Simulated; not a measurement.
**C4H7Br (SMILES CC(C)=CBr): density, localisation and related maps**

```yaml
atoms:
  - { symbol: C, position_ang: [-0.4003, -1.8025, -0.7244] }
  - { symbol: C, position_ang: [-0.5463, -0.3540, -0.2959] }
  - { symbol: C, position_ang: [-1.3229, -0.1147, 0.9765] }
  - { symbol: C, position_ang: [0.0113, 0.6131, -1.0549] }
  - { symbol: Br, position_ang: [-0.0637, 2.4974, -0.6799] }
  - { symbol: H, position_ang: [0.1081, -2.3951, 0.0668] }
  - { symbol: H, position_ang: [0.1773, -1.9100, -1.6623] }
  - { symbol: H, position_ang: [-1.3984, -2.2682, -0.8756] }
  - { symbol: H, position_ang: [-2.3508, -0.5274, 0.8861] }
  - { symbol: H, position_ang: [-1.3950, 0.9582, 1.2283] }
  - { symbol: H, position_ang: [-0.8449, -0.6466, 1.8273] }
  - { symbol: H, position_ang: [0.5711, 0.4056, -1.9762] }
```

Geometry: BLYP-D3(BJ)/def2-SVP.

Level of theory: isolated molecule in a Gaussian basis; Kohn-Sham density functional theory, functional PBE0.

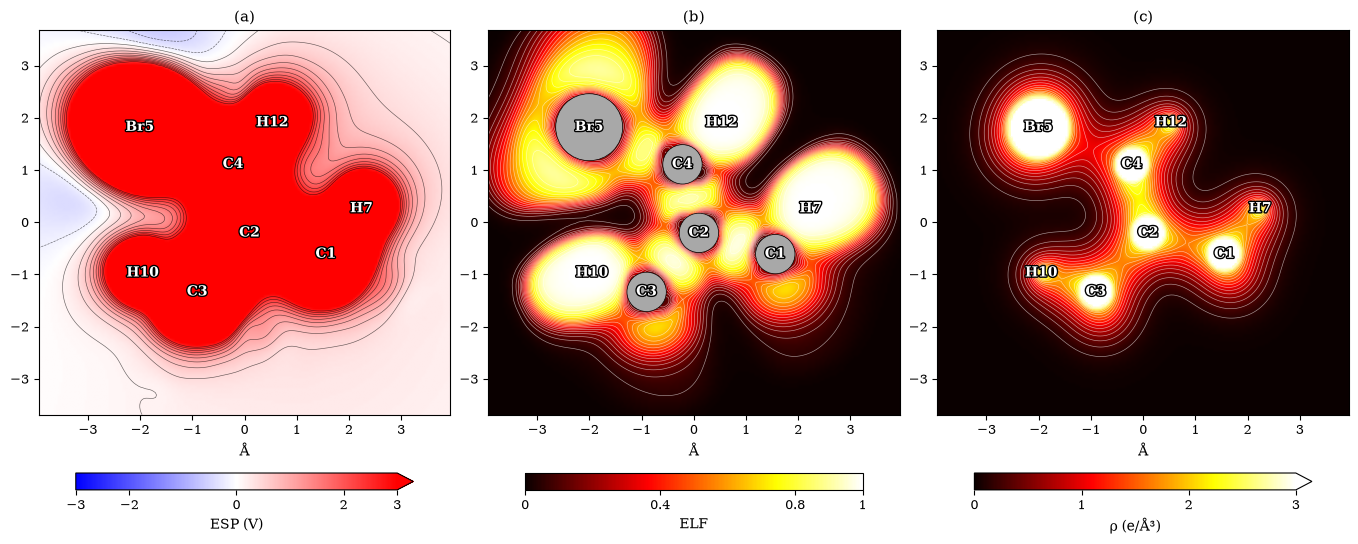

Figure 1. (a) molecular electrostatic potential; (b) electron localisation function; (c) total electron density on the plane of atoms C2, C4 and H12. Grey discs cover the atomic cores in the ELF map.

Interpret the plot.

Answer. The plane passes through C, Br and H nuclei.
C–C (1.35 Å): ρ at the midpoint is about 2.2 e/Å³; the ELF peaks at about 0.90 between the atoms: localised, covalent bonding.
C–Br (1.92 Å): the density is about 1.1 e/Å³ at the midpoint; the ELF peaks at about 0.85 between the atoms; a covalent bond.
C–H (1.10 Å): the density is about 2 e/Å³ at the midpoint; the ELF climbs to about 1 towards the hydrogen, as it does in any bond to H: a covalent bond by its length.
C–C (1.51 Å): ρ at the midpoint is about 1.7 e/Å³; the ELF peaks at about 0.95 between the atoms; localised, covalent bonding.
The ELF also peaks beside Br5, away from the bonds: lone-pair regions.
In this plane, outside the dense part of the molecule, the potential is most negative (−0.6 V) near Br5.

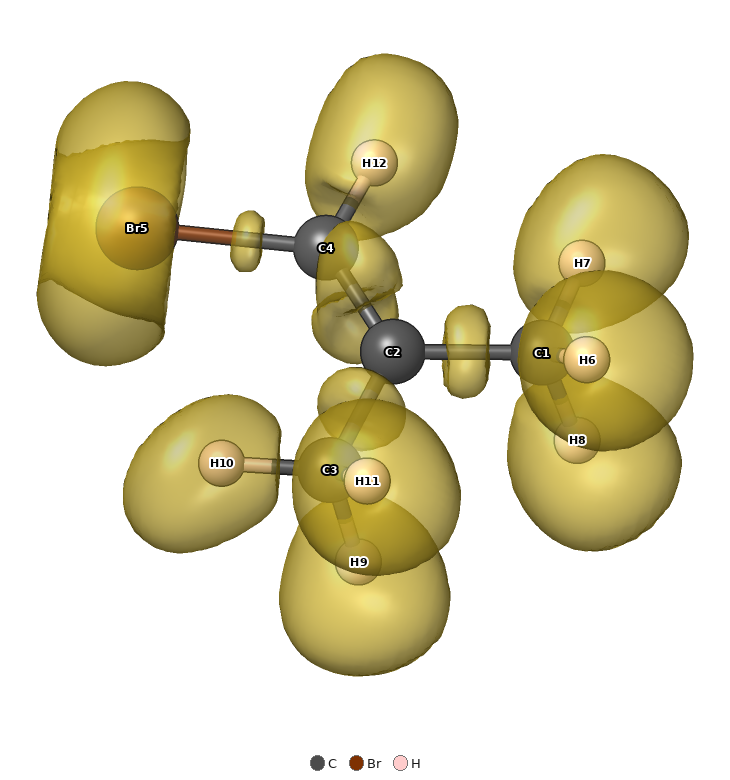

Figure 2. Isosurface of the electron localisation function at 0.8 (yellow), seen at an oblique angle. Core shells and regions of very low density are left out.

Identify the bonds, lone pairs and shells in this picture.

Answer. The surface consists of one region between bonded Br–C atoms (shared pairs), three regions between bonded C–C atoms (shared pairs), seven regions around hydrogen nuclei and one ring or bowl of non-bonding electrons around Br.

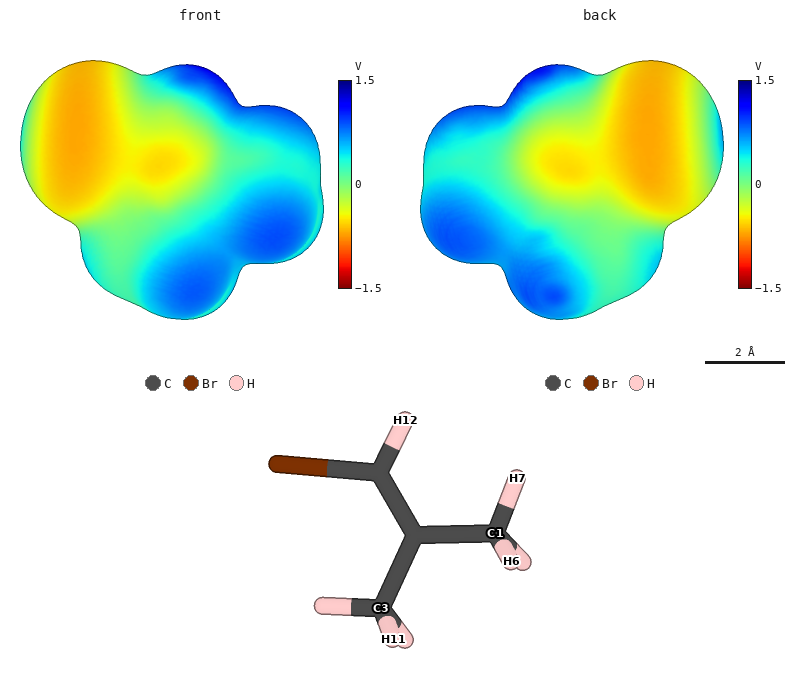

Figure 3. The electrostatic potential painted on the density surface at 0.002 e/bohr³, seen from the front and from behind; the colour scale runs from red (negative) to blue (positive). The bare structure is drawn below in the same view.

Which sites attract a positive test charge, and which a negative one?

Answer. A positive charge is drawn to the negative regions and a negative charge to the positive ones. The most negative region (about −0.7 V) lies over Br5, the most positive (about +1.1 V) over H12. Br5 shows a σ-hole: about +0.6 V at the tip opposite its bond, against about −0.5 V on its flanks.

What dipole moment does the calculation give?

Answer. Its dipole moment is 2.20 D.

Run time: the run behind this (12 atoms in its input) needed 14 s of wall time on 2 threads of Intel Xeon at 2.5 GHz (Skylake/Cascade Lake). Command: `dft run input.yaml --threads 2 --pin off --max-ram 4350MiB --events-out events.jsonl --progress --plain --runs-dir runs`. The host was shared with other jobs. The program was a development build.
